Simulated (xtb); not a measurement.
Geometry relaxation, with input and output: GeBH5O (part 1 of 3)

- system: GeBH5O
- method: GFN1-xTB, ALPB solvent water (xtb 6.7.1)

The geometry comes from this level: GFN2-xTB.

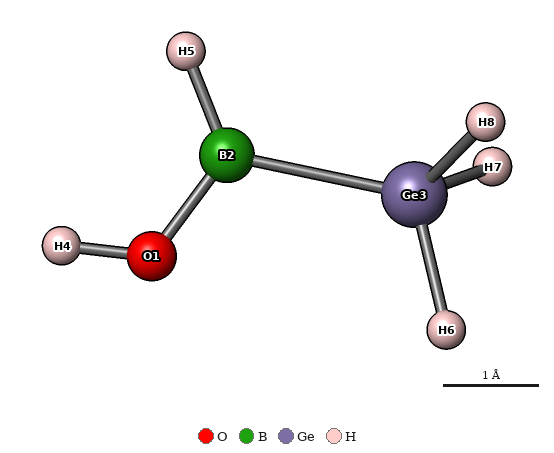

Fig. 1: The starting structure (ball-and-stick view, seen on its broad side; atoms are numbered from 1 in the order of the input). Sticks mark near contacts.

**The input (coord)**
```
$coord
     -3.025281450175      0.635911738198     -1.359714638452  o
     -0.530238253309      0.591597660575     -1.574803265957  b
      1.317346978738     -0.601273058333      1.551200586660  ge
     -4.041840721656      1.165035053093     -2.764820498417  h
      0.495958621408      1.197708417788     -3.462356205539  h
     -0.286841528457     -0.974928604956      3.843343889525  h
      2.659865109456     -3.082011028436      1.292421491154  h
      3.411069038517      1.067959822071      2.474690846504  h
$end
```

**File .CHRG**
```
0
```

**File .UHF**
```
0
```

Hardware: 1 thread of Intel Xeon (Sapphire Rapids), 64 GiB of memory available, shared host.

Run as:
```bash
xtb coord --ohess --alpb water --gfn 1 --parallel 1 > coord.out 2> xtb.err
```

**Output**
```
* xtb version 6.7.1
   ID    Z sym.   atoms
    1    8 o      1
    2    5 b      2
    3   32 ge     3
    4    1 h      4-8

           -------------------------------------------------
          |                Calculation Setup                |
           -------------------------------------------------

          program call               : xtb coord --ohess --alpb water --gfn 1 --parallel 1
          coordinate file            : coord
          omp threads                :                     1

           -------------------------------------------------
          |                 G F N 1 - x T B                 |
           -------------------------------------------------

      * Hamiltonian:
        H0-scaling (s, p, d)           1.850000    2.250000    2.000000
        zeta-weighting                 0.000000
      * Dispersion:
        s8                             2.400000
        a1                             0.630000
        a2                             5.000000
        s9                             0.000000
      * Repulsion:
        kExp                           1.500000
        rExp                           1.000000
      * Coulomb:
        alpha                          2.000000
        third order                    atomic
        anisotropic                    false
      * Halogen bond correction:
        rad-scale                      1.300000
        damping                        0.440000

      * Solvation model:               ALPB
        Solvent                        water
        Parameter file                 internal GFN1-xTB/ALPB
        Dielectric constant                8.0200E+01
        Reference state                gsolv [1 M gas/solution]
        Free energy shift                  4.2456E-03 Eh       2.6642E+00 kcal/mol
        Temperature                        2.9815E+02 K
        Density                            1.0000E+00 kg/L
        Solvent mass                       1.8000E+01 g/mol
        Interaction kernel             P16
        Born radius scaling (c1)           1.9452E+00
        Born radii integrator          GBOBC
        Born offset                        0.0000E+00 a0       0.0000E+00 AA
        H-bond correction              true
        Ion screening                  false
        Surface tension                    1.0000E-05 Eh       1.5569E+01 dyn/cm
        Grid points                               230 per atom

          ...................................................
          :                      SETUP                      :
          :.................................................:
          :  # basis functions                  28          :
          :  # atomic orbitals                  27          :
          :  # shells                           17          :
          :  # electrons                        18          :
          :  # halogen bonds                     0          :
          :  max. iterations                   250          :
          :  Hamiltonian                  GFN1-xTB          :
          :  restarted?                      false          :
          :  GBSA solvation                   true          :
          :  PC potential                    false          :
          :  electronic temp.          300.0000000     K    :
          :  accuracy                    1.0000000          :
          :  -> integral cutoff          0.2500000E+02      :
          :  -> integral neglect         0.1000000E-07      :
          :  -> SCF convergence          0.1000000E-05 Eh   :
          :  -> wf. convergence          0.2000000E-04 e    :
          :  Broyden damping             0.4000000          :
          :  net charge                          0          :
          :  unpaired electrons                  0          :
          ...................................................

 iter      E             dE          RMSdq      gap      omega  full diag
   1    -10.5221723 -0.105222E+02  0.637E+00    4.75       0.0  T
   2    -10.5716946 -0.495222E-01  0.352E+00    3.94       1.0  T
   3    -10.5686287  0.306588E-02  0.146E+00    3.89       1.0  T
   4    -10.5825088 -0.138801E-01  0.436E-01    3.78       1.0  T
   5    -10.5827413 -0.232512E-03  0.747E-02    3.83       1.0  T
   6    -10.5827863 -0.450147E-04  0.335E-02    3.84       1.1  T
   7    -10.5827913 -0.496691E-05  0.156E-02    3.84       2.3  T
   8    -10.5827919 -0.581755E-06  0.523E-03    3.84       6.8  T
   9    -10.5827920 -0.165629E-06  0.988E-04    3.84      35.8  T
  10    -10.5827920 -0.673200E-08  0.249E-04    3.84     142.2  T
  11    -10.5827920 -0.282254E-09  0.121E-04    3.84     291.9  T
  12    -10.5827920 -0.106887E-09  0.576E-06    3.84    6142.9  T

   *** convergence criteria satisfied after 12 iterations ***

         #    Occupation            Energy/Eh            Energy/eV
      -------------------------------------------------------------
         1        2.0000           -0.8108860             -22.0653
       ...           ...                  ...                  ...
         3        2.0000           -0.6470311             -17.6066
         4        2.0000           -0.6118802             -16.6501
         5        2.0000           -0.5836866             -15.8829
         6        2.0000           -0.5158848             -14.0379
         7        2.0000           -0.4748087             -12.9202
         8        2.0000           -0.4746960             -12.9171
         9        2.0000           -0.4340176             -11.8102 (HOMO)
        10                         -0.2927926              -7.9673 (LUMO)
        11                         -0.2366518              -6.4396
        12                         -0.2333562              -6.3499
        13                         -0.1843048              -5.0152
        14                         -0.1679792              -4.5709
       ...                                ...                  ...
        27                          0.6474907              17.6191
      -------------------------------------------------------------
                  HL-Gap            0.1412250 Eh            3.8429 eV
             Fermi-level           -0.3634051 Eh           -9.8888 eV

 SCC (total)                   0 d,  0 h,  0 min,  0.005 sec
 SCC setup                      ...        0 min,  0.000 sec (  3.735%)
 Dispersion                     ...        0 min,  0.000 sec (  0.439%)
 classical contributions        ...        0 min,  0.000 sec (  0.152%)
 integral evaluation            ...        0 min,  0.001 sec ( 23.749%)
 iterations                     ...        0 min,  0.001 sec ( 29.747%)
 molecular gradient             ...        0 min,  0.002 sec ( 40.695%)
 printout                       ...        0 min,  0.000 sec (  1.355%)

         :::::::::::::::::::::::::::::::::::::::::::::::::::::
         ::                     SUMMARY                     ::
         :::::::::::::::::::::::::::::::::::::::::::::::::::::
         :: total energy             -10.494264932356 Eh    ::
         :: total w/o Gsasa/hb       -10.487729695123 Eh    ::
         :: gradient norm              0.027724684506 Eh/a0 ::
         :: HOMO-LUMO gap              3.842928543800 eV    ::
         ::.................................................::
         :: SCC energy               -10.582792029061 Eh    ::
         :: -> electrostatic           0.057604588883 Eh    ::
         :: -> Gsolv                  -0.010797421202 Eh    ::
         ::    -> Gelec               -0.004262183968 Eh    ::
         ::    -> Gsasa               -0.001605266483 Eh    ::
         ::    -> Ghb                 -0.009175577421 Eh    ::
         ::    -> Gshift               0.004245606671 Eh    ::
         :: repulsion energy           0.090284743380 Eh    ::
         :: dispersion energy         -0.001757646675 Eh    ::
         :: halogen bond corr.         0.000000000000 Eh    ::
         :: add. restraining           0.000000000000 Eh    ::
         :: total charge              -0.000000000000 e     ::
         :::::::::::::::::::::::::::::::::::::::::::::::::::::

      -----------------------------------------------------------
     |                   =====================                   |
     |                        A N C O P T                        |
     |                   =====================                   |
     |               Approximate Normal Coordinate               |
     |                Rational Function Optimizer                |
      -----------------------------------------------------------
      -----------------------------------------------------------
     |                   =====================                   |
     |                        A N C O P T                        |
     |                   =====================                   |
     |               Approximate Normal Coordinate               |
     |                Rational Function Optimizer                |
      -----------------------------------------------------------

          ...................................................
          :                      SETUP                      :
          :.................................................:
          :   optimization level            normal          :
          :   max. optcycles                   200          :
          :   ANC micro-cycles                  20          :
          :   degrees of freedom                18          :
          :.................................................:
          :   RF solver                   davidson          :
          :   write xtbopt.log                true          :
          :   linear?                        false          :
          :   energy convergence         0.5000000E-05 Eh   :
          :   grad. convergence          0.1000000E-02 Eh/α :
          :   maxmium RF displ.          1.0000000          :
          :   Hlow (freq-cutoff)         0.1000000E-01      :
          :   Hmax (freq-cutoff)         5.0000000          :
          :   S6 in model hess.         20.0000000          :
          ...................................................

generating ANC from exact Hessian ...
Using Lindh-Hessian (1995)
 Shifting diagonal of input Hessian by    8.3968884231014947E-003
 Lowest  eigenvalues of input Hessian
    0.000000    0.000000    0.000000    0.000000    0.000000    0.000000
    0.010000    0.012419    0.013617    0.020681    0.021169    0.023589
    0.026021    0.034277    0.064705    0.070096    0.132822    0.363805
 Highest eigenvalues
    0.440907    0.482554    0.504293    0.742255    1.194082    1.734405

........................................................................
.............................. CYCLE    1 ..............................
........................................................................

 iter      E             dE          RMSdq      gap      omega  full diag
   1    -10.5827920 -0.105828E+02  0.384E-07    3.84       0.0  T
   2    -10.5827920  0.124345E-13  0.176E-07    3.84  100000.0  T
   3    -10.5827920 -0.266454E-13  0.968E-08    3.84  100000.0  T
     SCC iter.                  ...        0 min,  0.000 sec
     gradient                   ...        0 min,  0.002 sec
 * total energy  :   -10.4942649 Eh     change       -0.2398082E-12 Eh
   gradient norm :     0.0277242 Eh/α   predicted     0.0000000E+00 (-100.00%)
   displ. norm   :     0.1143557 α      lambda       -0.1607511E-02
   maximum displ.:     0.0672956 α      in ANC's #11, #6, #3, ...

........................................................................
.............................. CYCLE    2 ..............................
........................................................................

 iter      E             dE          RMSdq      gap      omega  full diag
   1    -10.5783668 -0.105784E+02  0.701E-02    3.79       0.0  T
   2    -10.5783928 -0.259913E-04  0.358E-02    3.79       1.0  T
   3    -10.5783946 -0.184994E-05  0.157E-02    3.80       2.2  T
   4    -10.5783955 -0.860775E-06  0.605E-03    3.80       5.8  T
   5    -10.5783955 -0.459616E-07  0.982E-04    3.80      36.0  T
   6    -10.5783955 -0.202945E-08  0.277E-04    3.80     127.8  T
   7    -10.5783955 -0.132479E-09  0.277E-05    3.80    1275.7  T
   8    -10.5783955 -0.776268E-12  0.354E-06    3.80    9976.5  T
     SCC iter.                  ...        0 min,  0.001 sec
     gradient                   ...        0 min,  0.002 sec
 * total energy  :   -10.4951710 Eh     change       -0.9060699E-03 Eh
   gradient norm :     0.0102635 Eh/α   predicted    -0.8142652E-03 ( -10.13%)
   displ. norm   :     0.0716714 α      lambda       -0.2474442E-03
   maximum displ.:     0.0409069 α      in ANC's #3, #6, #1, ...

........................................................................
.............................. CYCLE    3 ..............................
........................................................................

 iter      E             dE          RMSdq      gap      omega  full diag
   1    -10.5771068 -0.105771E+02  0.388E-02    3.80       0.0  T
   2    -10.5771105 -0.365889E-05  0.158E-02    3.80       2.2  T
   3    -10.5771105 -0.464644E-07  0.809E-03    3.80       4.4  T
   4    -10.5771105 -0.667617E-08  0.890E-04    3.80      39.7  T
   5    -10.5771105 -0.890258E-08  0.237E-04    3.80     149.3  T
   6    -10.5771105 -0.515772E-09  0.412E-05    3.80     857.1  T
   7    -10.5771105 -0.375699E-11  0.576E-06    3.80    6135.2  T
     SCC iter.                  ...        0 min,  0.001 sec
     gradient                   ...        0 min,  0.002 sec
 * total energy  :   -10.4952918 Eh     change       -0.1207861E-03 Eh
   gradient norm :     0.0024940 Eh/α   predicted    -0.1243575E-03 (   2.96%)
   displ. norm   :     0.0328616 α      lambda       -0.2976418E-04
   maximum displ.:     0.0219792 α      in ANC's #1, #3, #4, ...
```

Time and hardware: the xtb run behind this (8 atoms in its input) took 0.26 s of wall time on one thread of Intel Xeon Platinum 8488C (Sapphire Rapids). The machine was shared with other jobs.
